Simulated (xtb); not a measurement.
# C3H9OSi (SMILES [CH2][Si](C)(C)O): levels of theory compared

We compute a comparison of 3 runs (GFN-FF, GFN2-xTB, GFN0-xTB) of C3H9OSi. 

The calculation is run with xtb 6.7.1 later snapshot.

## Step 1: The molecule

C3H9OSi: 14 atoms, total charge 0, spin state doublet. As SMILES, `[CH2][Si](C)(C)O`. The shape was relaxed beforehand at GFN2-xTB. This is one conformer, not always the lowest.

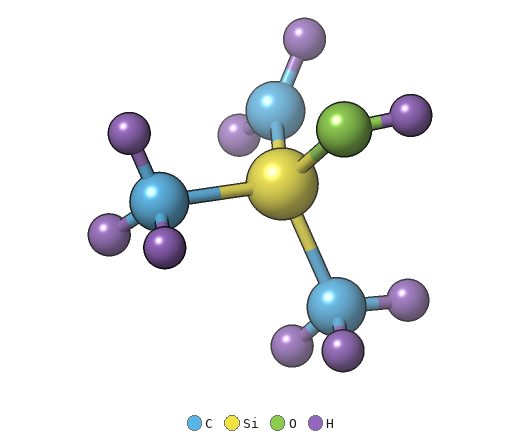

The structure, seen from a chosen angle (carbon blue, silicon yellow, oxygen green, hydrogen purple).

## Step 2: Energy and gradient at GFN-FF (run 1)

Contents of .CHRG:

```
0
```

Contents of .UHF:

```
1
```

Contents of mol.xyz:

```xyz
14

C     -1.02088     1.59208    -0.32644
Si     0.06801     0.09766    -0.29196
C      1.53052     0.29161     0.91563
C     -0.96367    -1.43242     0.21238
O      0.80610    -0.14446    -1.73423
H     -1.08737     2.24834    -1.17681
H     -1.60749     1.90132     0.51979
H      2.17984     1.10317     0.60628
H      2.12507    -0.61522     0.95324
H      1.17881     0.50625     1.91896
H     -1.37949    -1.31278     1.20664
H     -1.79229    -1.59859    -0.47005
H     -0.35270    -2.33022     0.21578
H      0.30262    -0.33586    -2.52030
```

On the command line:

```sh
$ xtb mol.xyz --gfnff --grad --parallel 1 | tee run.log
```

The program printed:

```text
* xtb version 6.7.1
[...]
         ::                     SUMMARY                     ::
         :::::::::::::::::::::::::::::::::::::::::::::::::::::
         :: total energy              -1.882824153249 Eh    ::
         :: gradient norm              0.046939609492 Eh/a0 ::
         ::.................................................::
         :: bond energy               -1.905426227238 Eh    ::
         :: angle energy               0.009711370792 Eh    ::
         :: torsion energy             0.000291869490 Eh    ::
         :: repulsion energy           0.093479008491 Eh    ::
         :: electrostat energy        -0.073970063068 Eh    ::
         :: dispersion energy         -0.006712835989 Eh    ::
         :: HB energy                  0.000000000000 Eh    ::
         :: XB energy                  0.000000000000 Eh    ::
         :: bonded atm energy         -0.000197275727 Eh    ::
         :: external energy            0.000000000000 Eh    ::
         :: add. restraining           0.000000000000 Eh    ::
         :: total charge               0.000000000000 e     ::
[...]
molecular dipole:
                 x           y           z       tot (Debye)
 q only:       -0.477      -0.004       0.359       1.518
           -------------------------------------------------
          | TOTAL ENERGY               -1.882824153249 Eh   |
          | GRADIENT NORM               0.046939609492 Eh/α |
           -------------------------------------------------
########################################################################
[WARNING] Runtime exception occurred
-1- gfnff_setup: Could not read topology file.
########################################################################
[...]
```

Standard error:

```text
normal termination of xtb
```

It took 0.018 s on 1 thread of Arm Neoverse N1, shared host.

## Step 3: Energy and forces at GFN2-xTB (run 2)

Contents of xtb.inp:

```
$chrg 0
$spin 1
$end
```

Contents of coord:

```
$coord
     -1.929176047203      3.008602727399     -0.616882196123  c
      0.128525942914      0.184550653331     -0.551718770167  si
      2.892267407714      0.551059255750      1.730297490396  c
     -1.821066705340     -2.706881495436      0.401336254896  c
      1.523304449609     -0.272980387333     -3.277221626836  o
     -2.054825826956      4.248748724767     -2.223852380173  h
     -3.037708289170      3.592972185547      0.982260742319  h
      4.119308154409      2.084696727808      1.145693706207  h
      4.015804075111     -1.162595416666      1.801358751586  h
      2.227618604339      0.956666291687      3.626306954386  h
     -2.606852622482     -2.480785213256      2.280224800197  h
     -3.386941015358     -3.020891616387     -0.888269544333  h
     -0.666504514429     -4.403473830673      0.407765103172  h
      0.571872699286     -0.634679636765     -4.762684310799  h
$end
```

On the command line:

```sh
$ xtb coord -I xtb.inp --json --gfn 2 --grad > xtb.out 2> xtb.err
```

The program printed (excerpt; [...] marks lines left out):

```text
* xtb version 6.7.1
[...]
          :  # basis functions                  35          :
[...]
          :  # electrons                        31          :
[...]
          :  Hamiltonian                  GFN2-xTB          :
[...]
          :  net charge                          0          :
          :  unpaired electrons                  1          :
[...]
   *** convergence criteria satisfied after 13 iterations ***
[...]
         ::                     SUMMARY                     ::
         :::::::::::::::::::::::::::::::::::::::::::::::::::::
         :: total energy             -16.748490498606 Eh    ::
         :: gradient norm              0.000378667714 Eh/a0 ::
         :: HOMO-LUMO gap              5.810082349300 eV    ::
         ::.................................................::
         :: SCC energy               -16.960622926222 Eh    ::
         :: -> isotropic ES            0.042756824836 Eh    ::
         :: -> anisotropic ES          0.005445520325 Eh    ::
         :: -> anisotropic XC          0.008301646560 Eh    ::
         :: -> dispersion             -0.007786383849 Eh    ::
         :: repulsion energy           0.212132427616 Eh    ::
         :: add. restraining           0.000000000000 Eh    ::
         :: total charge               0.000000000000 e     ::
         :::::::::::::::::::::::::::::::::::::::::::::::::::::
[...]
        16        1.0000           -0.3303072              -8.9881 (HOMO)
        17                         -0.1167906              -3.1780 (LUMO)
[...]
molecular dipole:
                 x           y           z       tot (Debye)
 q only:       -0.360       0.040      -0.264
   full:       -0.446      -0.093      -0.180       1.244
molecular quadrupole (traceless):
[...]
          | TOTAL ENERGY              -16.748490498606 Eh   |
          | GRADIENT NORM               0.000378667714 Eh/α |
          | HOMO-LUMO GAP               5.810082349300 eV   |
           -------------------------------------------------
[...]
```

Standard error:

```text
normal termination of xtb
```

Wall time 0.038 s (1 thread of Arm Neoverse N1, shared host).

## Step 4: Energy and gradient at GFN0-xTB (run 3)

.CHRG is that of step 2.

.UHF is that of step 2.

Contents of struc.xyz:

```xyz
14

C     -1.02087600     1.59208400    -0.32644000
Si     0.06801300     0.09766000    -0.29195700
C      1.53052200     0.29160800     0.91563400
C     -0.96366700    -1.43242000     0.21237800
O      0.80609800    -0.14445500    -1.73423100
H     -1.08736700     2.24834100    -1.17681200
H     -1.60748600     1.90131900     0.51979000
H      2.17984400     1.10317400     0.60627500
H      2.12507200    -0.61521900     0.95323800
H      1.17880500     0.50624600     1.91895900
H     -1.37948700    -1.31277500     1.20664300
H     -1.79229200    -1.59858700    -0.47005200
H     -0.35269900    -2.33021800     0.21578000
H      0.30262200    -0.33585800    -2.52030400
```

On the command line:

```sh
$ xtb struc.xyz --gfn 0 --grad > out.txt
```

The program printed (excerpt; [...] marks lines left out):

```text
* xtb version 6.7.1
[...]
          :  # basis functions                  44          :
[...]
          :  # electrons                        31          :
[...]
 Zeroth order Hamiltonian       ...        0 min,  0.001 sec ( 13.497%)
[...]
         ::                     SUMMARY                     ::
         :::::::::::::::::::::::::::::::::::::::::::::::::::::
         :: total energy             -16.327234736378 Eh    ::
         :: gradient norm              0.025226515660 Eh/a0 ::
         :: HOMO-LUMO gap              5.212708935982 eV    ::
         ::.................................................::
         :: H0 energy                -16.425992695369 Eh    ::
         :: repulsion energy           0.233473042340 Eh    ::
         :: electrostat energy        -0.130972880509 Eh    ::
         :: -> Gsolv                   0.000000000000 Eh    ::
         ::    -> Gsasa                0.000000000000 Eh    ::
         ::    -> Gshift               0.000000000000 Eh    ::
         :: dispersion energy         -0.003742202839 Eh    ::
         :: short-range corr.         -0.000000000000 Eh    ::
         :: add. restraining           0.000000000000 Eh    ::
         :: total charge              -0.000000000000 e     ::
         :::::::::::::::::::::::::::::::::::::::::::::::::::::
[...]
        16        1.0000           -0.3827849             -10.4161 (HOMO)
        17                         -0.1912214              -5.2034 (LUMO)
[...]
          | TOTAL ENERGY              -16.327234736378 Eh   |
          | GRADIENT NORM               0.025226515660 Eh/α |
          | HOMO-LUMO GAP               5.212708935982 eV   |
           -------------------------------------------------
[...]
```

Standard error:

```text
normal termination of xtb
```

Wall time 0.034 s (1 thread of Arm Neoverse N1, shared host).

## Step 5: All runs side by side

| run | level | energy (Eh) | dipole moment (D) | dispersion energy (kJ/mol) | largest force (eV/Å) | wall time |
| --- | --- | --- | --- | --- | --- | --- |
| 1 | GFN-FF | -1.882824 | 1.52 | -17.62 | 1.396 | 0.018 s |
| 2 | GFN2-xTB | -16.748490 | 1.24 | -20.44 | 0.010 | 0.038 s |
| 3 | GFN0-xTB | -16.327235 | 1.35 | -9.83 | 0.708 | 0.034 s |

## Step 6: What came out

| quantity | value |
| --- | --- |
| run 3: total energy | -16.32723 Eh |
| run 3: dipole moment | 1.35 D |
| run 3: HOMO energy (partly filled) | -10.42 eV |
| run 3: LUMO energy | -5.20 eV |
| run 3: dispersion energy | -9.83 kJ/mol |
| run 3: largest force on an atom | 0.708 eV/Å |
| run 3: mean polarisability (D4 model) | 74.5 bohr³ |

**Reading.** The dipole moment runs from 1.24 D (GFN2-xTB) to 1.52 D (GFN-FF). All runs together took 0.09 s, the longest 0.038 s.
